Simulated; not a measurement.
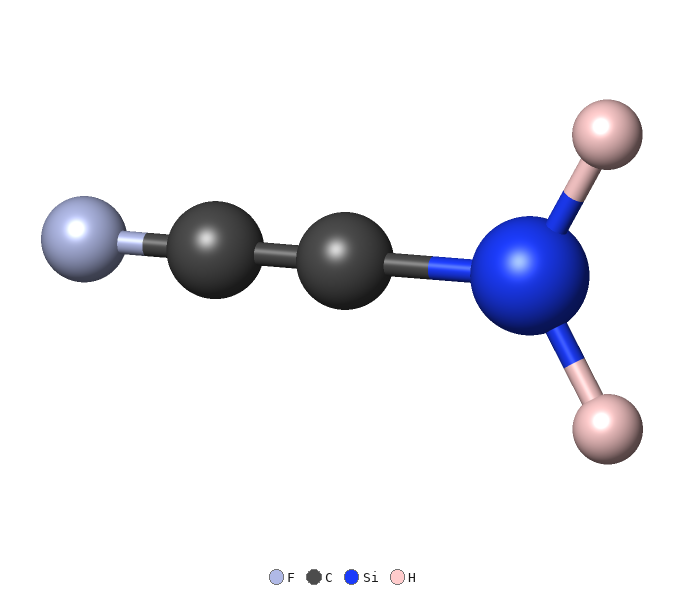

State: charge +1, singlet. The geometry was computed by an optimisation with PBE0-D4/def2-TZVP. No frequency run is at hand to confirm it as a minimum. Properties computed with RKS PBE0-D4/def2-TZVPP.

What does the calculation give?

The species is C₂H₂FSi⁺.
- HOMO energy (Kohn–Sham orbital): −14.30 eV
- LUMO energy (Kohn–Sham orbital): −9.22 eV
- HOMO–LUMO gap: 5.08 eV

Run time: the PBE0-D4/def2-TZVPP run behind this (6 atoms in its input) needed 1.5 s of wall time on 2 threads of Arm Neoverse V2. The host was shared, and the program was a development build.
